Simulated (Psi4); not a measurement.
**Excited-state calculation, with input and output: N2O (part 1 of 2)**

- system: N2O, SMILES N#[N+][O-]
- method: EOM-CCSD/6-31G**, RHF (Psi4 1.11)

A bond length was changed on purpose from its optimised value.

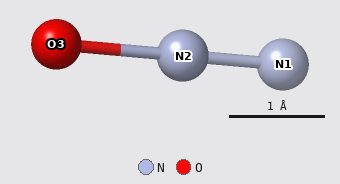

The structure (ball-and-stick view, seen at a tilt; atoms are numbered from 1 in the order of the input).

**Key numbers**

```csv
quantity,value
outcome,converged
total energy,−184.162284 hartree
SCF energy,−183.641347 hartree
MP2 energy,−184.161336 hartree
CCSD energy,−184.162284 hartree
basis functions,45
T1 diagnostic,0.027
HOMO of the SCF reference,−13.53 eV
LUMO of the SCF reference,3.35 eV
lowest excitation,6.42 eV
hardware,"1 thread of Intel Xeon (Granite Rapids), 192 GiB of memory available, shared host"
wall time,4.5 s
peak memory,0.28 GiB
```

**Remarks**

The record of the run, not the program, notes: large T1.

**Input file (job.py)**
```python
import psi4

psi4.set_memory(1600000000)
psi4.set_num_threads(1)
psi4.set_output_file('psi4.out', False)

molecule = psi4.geometry("""
N     -0.617415     1.208189    -0.202605
N     -0.114115     0.223389    -0.037505
O      0.520100    -1.017800     0.170700
symmetry c1
""")

psi4.set_options({
    'basis': '6-31G**',
    'reference': 'rhf',
    'scf_type': 'pk',
    'roots_per_irrep': [1],
})

result, w = psi4.properties("eom-ccsd", properties=['oscillator_strength'], return_wfn=True)
print(f'eom-ccsd energy: {result:.10f} Eh')
```

Command:
```bash
python job.py
```

**Log**
```
Psi4 1.11 release

    Primary   basis highest AM E, G, H:  7, 6, 3
    Auxiliary basis highest AM E, G, H:  7, 7, 4
    Onebody   basis highest AM E, G, H:  -, -, -
    Solid Harmonics ordering:            Gaussian

   => Loading Basis Set <=

    Name: 6-31G**
    Role: ORBITAL
    Keyword: BASIS

         ---------------------------------------------------------
                                   SCF
                              RHF Reference
                        1 Threads,   1525 MiB Core
         ---------------------------------------------------------

  ==> Geometry <==

    Molecular point group: c1
    Full point group: C1v

    Geometry (in Angstrom), charge = 0, multiplicity = 1:

       Center              X                  Y                   Z               Mass
    ------------   -----------------  -----------------  -----------------  -----------------
         N            0.000037960429     0.000046666388     1.274645992023    14.003074004430
         N            0.000037960429     0.000046666388     0.156433158972    14.003074004430
         O           -0.000066466462    -0.000081710082    -1.252867410312    15.994914619570

  Running in c1 symmetry.

  Rotational constants: A = 332900267.45125  B =      0.34974  C =      0.34974 [cm^-1]
  Rotational constants: A = 9980098944806.90234  B =  10484.90512  C =  10484.90511 [MHz]
  Nuclear repulsion =   55.940438976728274

  Charge       = 0
  Multiplicity = 1
  Electrons    = 22
  Nalpha       = 11
  Nbeta        = 11

  ==> Algorithm <==

  SCF Algorithm Type is PK.
  DIIS enabled.
  MOM disabled.
  Fractional occupation disabled.
  Guess Type is SAD.
  Energy threshold   = 1.00e-10
  Density threshold  = 1.00e-10
  Integral threshold = 1.00e-12

  ==> Primary Basis <==

  Basis Set: 6-31G**
    Blend: 6-31G**
    Number of shells: 18
    Number of basis functions: 45
    Number of Cartesian functions: 45
    Spherical Harmonics?: false
    Max angular momentum: 2

  ==> Integral Setup <==

  Using in-core PK algorithm.
   Calculation information:
      Number of atoms:                   3
      Number of AO shells:              18
      Number of primitives:             45
      Number of atomic orbitals:        45
      Number of basis functions:        45

      Integral cutoff                 1.00e-12
      Number of threads:                 1

  Performing in-core PK
  Using 1072260 doubles for integral storage.
  We computed 14496 shell quartets total.
  Whereas there are 14706 unique shell quartets.

  ==> DiskJK: Disk-Based J/K Matrices <==

    J tasked:                  Yes
    K tasked:                  Yes
    wK tasked:                  No
    Memory [MiB]:             1144
    Schwarz Cutoff:          1E-12

  Minimum eigenvalue in the overlap matrix is 1.6273923477E-03.
  Reciprocal condition number of the overlap matrix is 2.9174561413E-04.
    Using symmetric orthogonalization.

  ==> Pre-Iterations <==

  SCF Guess: Superposition of Atomic Densities via on-the-fly atomic UHF (no occupation information).

   -------------------------
    Irrep   Nso     Nmo
   -------------------------
     A         45      45
   -------------------------
    Total      45      45
   -------------------------

  ==> Iterations <==

                        Total Energy        Delta E     RMS |[F,P]|

   @RHF iter SAD:  -182.54546227091447   -1.82545e+02   0.00000e+00
   @RHF iter   1:  -183.50905173009016   -9.63589e-01   1.15621e-02 DIIS/ADIIS
   @RHF iter   2:  -183.54300674113011   -3.39550e-02   1.09078e-02 DIIS/ADIIS
   @RHF iter   3:  -183.63513726105700   -9.21305e-02   1.28212e-03 DIIS/ADIIS
   @RHF iter   4:  -183.63981231039438   -4.67505e-03   6.19440e-04 DIIS/ADIIS
   @RHF iter   5:  -183.64101790256416   -1.20559e-03   4.36825e-04 DIIS/ADIIS
   @RHF iter   6:  -183.64133594953728   -3.18047e-04   6.71106e-05 DIIS
   @RHF iter   7:  -183.64134631924054   -1.03697e-05   2.15232e-05 DIIS
   @RHF iter   8:  -183.64134676547548   -4.46235e-07   3.49184e-06 DIIS
   @RHF iter   9:  -183.64134678095476   -1.54793e-08   5.35015e-07 DIIS
   @RHF iter  10:  -183.64134678138481   -4.30049e-10   1.65309e-07 DIIS
   @RHF iter  11:  -183.64134678141897   -3.41629e-11   2.00899e-08 DIIS
   @RHF iter  12:  -183.64134678141986   -8.81073e-13   2.21958e-09 DIIS
   @RHF iter  13:  -183.64134678141988   -2.84217e-14   3.87539e-10 DIIS
   @RHF iter  14:  -183.64134678141988    0.00000e+00   9.78582e-11 DIIS
  Energy and wave function converged.

  ==> Post-Iterations <==

    Orbital Energies [Eh]
    ---------------------

    Doubly Occupied:

       1A    -20.645337     2A    -15.832750     3A    -15.754766
       4A     -1.541126     5A     -1.339256     6A     -0.819335
       7A     -0.706045     8A     -0.706045     9A     -0.698180
      10A     -0.497317    11A     -0.497317

    Virtual:

      12A      0.123147    13A      0.123147    14A      0.229661
      15A      0.585363    16A      0.754937    17A      0.805646
      18A      0.805646    19A      0.887655    20A      0.982594
      21A      0.982594    22A      0.991881    23A      1.241655
      24A      1.241655    25A      1.314431    26A      1.517711
      27A      1.643493    28A      1.643493    29A      1.647677
      30A      1.647677    31A      1.798567    32A      2.039030
      33A      2.039030    34A      2.250851    35A      2.250851
      36A      2.308587    37A      2.308587    38A      2.658573
      39A      2.915410    40A      3.096140    41A      3.096140
      42A      3.350284    43A      3.831758    44A      4.064746
      45A      4.453561

    Final Occupation by Irrep:
              A
    DOCC [    11 ]
    NA   [    11 ]
    NB   [    11 ]

  @RHF Final Energy:  -183.64134678141988

   => Energetics <=

    Nuclear Repulsion Energy =             55.9404389767282737
    One-Electron Energy =                -361.0886247116022219
    Two-Electron Energy =                 121.5068389534540501
    Total Energy =                       -183.6413467814198839

Computation Completed

Properties will be evaluated at   0.000000,   0.000000,   0.000000 [a0]

Properties computed using the SCF density matrix

 Multipole Moments:

 ------------------------------------------------------------------------------------
     Multipole            Electronic (a.u.)      Nuclear  (a.u.)        Total (a.u.)
 ------------------------------------------------------------------------------------

 L = 1.  Multiply by 2.5417464519 to convert [e a0] to [Debye]
 Dipole X            :          0.0000558           -0.0000005            0.0000552
 Dipole Y            :          0.0000686           -0.0000007            0.0000679
 Dipole Z            :          0.7179374           -0.0101766            0.7077608
 Magnitude           :                                                    0.7077608

 ------------------------------------------------------------------------------------

	total time  =          0 seconds =       0.00 minutes
 MINTS: Wrapper to libmints.

   Calculation information:
      Number of threads:                 1
      Number of atoms:                   3
      Number of AO shells:              18
      Number of SO shells:              18
      Number of primitives:             45
      Number of atomic orbitals:        45
      Number of basis functions:        45

      Number of irreps:                  1
      Integral cutoff                 1.00e-12
      Number of functions per irrep: [  45 ]

 OEINTS: Overlap, kinetic, potential, dipole, and quadrupole integrals
         stored in file 35.

      Computing two-electron integrals...done
      Computed 404303 non-zero two-electron integrals.
        Stored in file 33.

	Wfn Parameters:
	--------------------
	Wavefunction         = EOM_CCSD
	Number of irreps     = 1
	Number of MOs        = 45
	Number of active MOs = 45
	AO-Basis             = NONE
	Semicanonical        = false
	Reference            = RHF
	Print Level          = 1

	IRREP	# MOs	# FZDC	# DOCC	# SOCC	# VIRT	# FZVR
	-----	-----	------	------	------	------	------
	 A	   45	    0	    11	    0	    34	    0
	Transforming integrals...
	IWL integrals will be deleted.
	(OO|OO)...
	Presorting SO-basis two-electron integrals.
	Sorting File: SO Ints (nn|nn) nbuckets = 1
	Constructing frozen core operators
	Starting first half-transformation.
	Sorting half-transformed integrals.
	First half integral transformation complete.
	Starting second half-transformation.
	Two-electron integral transformation complete.
	(OO|OV)...
	Starting second half-transformation.
	Two-electron integral transformation complete.
	(OO|VV)...
	Starting second half-transformation.
	Two-electron integral transformation complete.
	(OV|OO)...
	Starting first half-transformation.
	Sorting half-transformed integrals.
	First half integral transformation complete.
	Starting second half-transformation.
	Two-electron integral transformation complete.
	(OV|OV)...
	Starting second half-transformation.
	Two-electron integral transformation complete.
	(OV|VV)...
	Starting second half-transformation.
	Two-electron integral transformation complete.
	(VV|OO)...
	Starting first half-transformation.
	Sorting half-transformed integrals.
	First half integral transformation complete.
	Starting second half-transformation.
	Two-electron integral transformation complete.
	(VV|OV)...
	Starting second half-transformation.
	Two-electron integral transformation complete.
	(VV|VV)...
	Starting second half-transformation.
	Two-electron integral transformation complete.
	Frozen core energy     =      0.00000000000000

	Size of irrep 0 of <ab|cd> integrals:      1.336 (MW) /     10.691 (MB)
	Total:                                     1.336 (MW) /     10.691 (MB)

	Size of irrep 0 of <ia|bc> integrals:      0.432 (MW) /      3.459 (MB)
	Total:                                     0.432 (MW) /      3.459 (MB)

	Size of irrep 0 of tijab amplitudes:       0.140 (MW) /      1.119 (MB)
	Total:                                     0.140 (MW) /      1.119 (MB)

	Nuclear Rep. energy          =     55.94043897672827
	SCF energy                   =   -183.64134678141988
	One-electron energy          =   -361.08862471367917
	Two-electron energy          =    121.50683895553112
	Reference energy             =   -183.64134678141977

	total time  =          1 seconds =       0.02 minutes
            **************************
            *                        *
            *        CCENERGY        *
            *                        *
            **************************

    Nuclear Rep. energy (wfn)     =   55.940438976728274
    SCF energy          (wfn)     = -183.641346781419884
    Reference energy    (file100) = -183.641346781419770

    Input parameters:
    -----------------
    Wave function   =     EOM_CCSD
    Reference wfn   =     RHF
    Brueckner       =     No
    Memory (Mbytes) =     1600.0
    Maxiter         =     50
    R_Convergence   =     1.0e-07
    E_Convergence   =     1.0e-08
    Restart         =     Yes
    DIIS            =     Yes
    AO Basis        =     NONE
    ABCD            =     NEW
    Cache Level     =     2
    Cache Type      =     LOW
    Print Level     =     1
    Num. of threads =     1
    # Amps to Print =     10
    Print MP2 Amps? =     No
    Analyze T2 Amps =     No
    Print Pair Ener =     No
    Local CC        =     No
    SCS-MP2         =     False
    SCSN-MP2        =     False
    SCS-CCSD        =     False

MP2 correlation energy -0.5199892489054248
                Solving CC Amplitude Equations
                ------------------------------
  Iter             Energy              RMS        T1Diag      D1Diag    New D1Diag    D2Diag
  ----     ---------------------    ---------   ----------  ----------  ----------   --------
     0        -0.519989248905425    0.000e+00    0.000000    0.000000    0.000000    0.172660
     1        -0.489688093276099    1.070e-01    0.018015    0.051342    0.051342    0.157728
     2        -0.510939418982657    5.554e-02    0.016492    0.043591    0.043591    0.173302
     3        -0.519505061112979    2.706e-02    0.021627    0.060311    0.060311    0.181640
     4        -0.520626554385330    1.093e-02    0.024889    0.069460    0.069460    0.185503
     5        -0.521033844651251    5.092e-03    0.026707    0.075343    0.075343    0.186820
     6        -0.521024863882928    1.530e-03    0.027069    0.076482    0.076482    0.186649
     7        -0.520938359121594    6.342e-04    0.027164    0.076817    0.076817    0.186370
     8        -0.520940390156369    1.688e-04    0.027213    0.076965    0.076965    0.186328
     9        -0.520939163566841    4.749e-05    0.027211    0.076961    0.076961    0.186313
    10        -0.520936051603074    1.618e-05    0.027214    0.076968    0.076968    0.186308
    11        -0.520937027399186    5.123e-06    0.027213    0.076966    0.076966    0.186309
    12        -0.520936675354685    2.093e-06    0.027214    0.076967    0.076967    0.186308
    13        -0.520936725452450    8.859e-07    0.027214    0.076966    0.076966    0.186308
    14        -0.520936766432203    3.318e-07    0.027214    0.076966    0.076966    0.186308
    15        -0.520936753183463    1.584e-07    0.027214    0.076966    0.076966    0.186308
    16        -0.520936749063767    4.824e-08    0.027213    0.076966    0.076966    0.186308
    17        -0.520936747986315    1.705e-08    0.027213    0.076966    0.076966    0.186308

    Iterations converged.
```
